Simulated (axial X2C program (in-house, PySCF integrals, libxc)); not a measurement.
Run report: HsH⁻, relativistic diatomic calculation

- system: HsH⁻, single determinant with M_S = 1 and |Λ| = 0.
- method: BLYP, spin-free X2C-1e, Hs dyall-acv3z, H dyall-av3z (cores contracted) (axial X2C program (in-house, PySCF integrals, libxc))

## The input
```
{"zs": [108, 1], "q": -1, "bas": ["dyall-acv3z", "dyall-av3z"], "levels": ["PBE0", "HF", "BLYP"], "cc": true, "r0": 1.66, "thr": -2.0, "nmax": 90, "npts": 10, "nst": 2, "ntry": 6}
```

The line is the task of a batch: nuclear charges, charge, bases, the levels to run, a first guess of the distance and further settings. This report covers BLYP without spin-orbit coupling. The log is that of the reference distance 1.729 Å.

Hardware: 1 thread of Arm Neoverse V1, 24 GiB of memory available, shared host.

The run was one of a batch that the task file lists, launched with:
```bash
python <driver script> task.json out
```

## Log
```
spin-free X2C-1e  BLYP
basis functions 256  fitting functions 1117  grid points 5066
iter        total energy     max residual
   1     -42619.879918241     7.88e-01
   2     -42619.884666905     1.58e-02
   3     -42619.884980200     4.32e-01
   4     -42619.889451768     3.25e-02
   5     -42619.889810694     5.03e-02
   6     -42619.889962120     9.61e-03
   7     -42619.890144018     4.32e-02
   8     -42619.890638839     1.00e-01
   9     -42619.890868195     1.24e-01
  10     -42619.891359374     9.16e-02
  11     -42619.891815275     1.54e-02
  12     -42619.891860221     9.81e-03
  13     -42619.891894076     5.61e-03
  14     -42619.891898410     1.73e-03
  15     -42619.891899984     1.01e-03
  16     -42619.891900361     1.75e-04
  17     -42619.891900465     1.71e-04
  18     -42619.891900486     1.19e-05
  19     -42619.891900492     3.80e-06
converged
one-electron -57525.12664399  Coulomb 15541.77884286  exact exchange 0.00000000  xc functional -669.59854631  nuclear repulsion 33.05444695
```

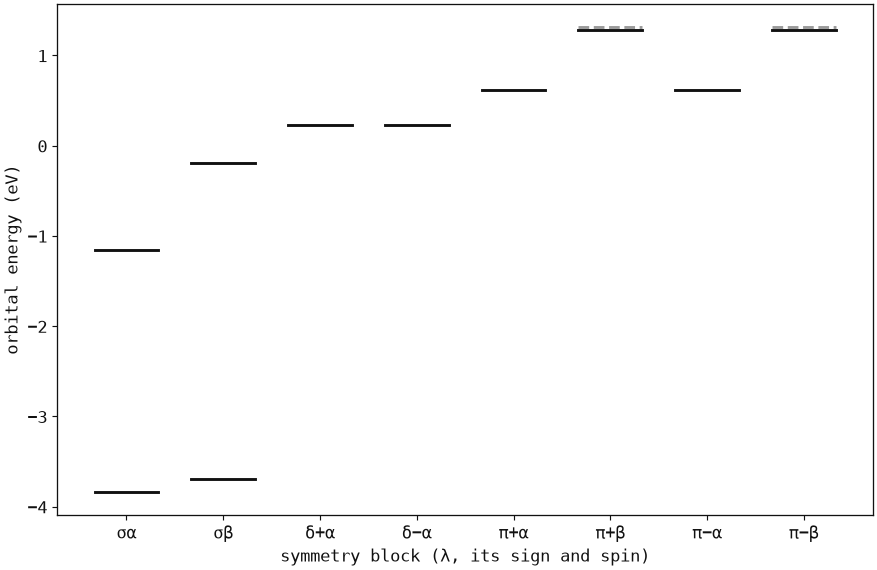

*Orbital energies near the frontier at 1.73 Å, filled (solid) and empty (dashed); a label such as π−α means λ = −1 and α spin.*

The highest filled orbital (π+β; 82 % Hs d, 12 % Hs p) lies at 1.28 eV, the lowest empty one (π−β; 89 % Hs p, 10 % Hs d) at 1.31 eV. A filled level above zero is held only by the finite basis .

## What the run reported

- outcome: not converged in a step after the SCF shown
- largest ⟨S²⟩ along the curve: 2.25
- wall time: 3 s
- peak memory: 0.67 GiB

## What went wrong

The SCF whose log is shown converged, but a later step did not. The run therefore gave no full result. ⟨S²⟩ reaches 2.25 where a pure state of this multiplicity has 2.00, so the determinant is spin-contaminated.
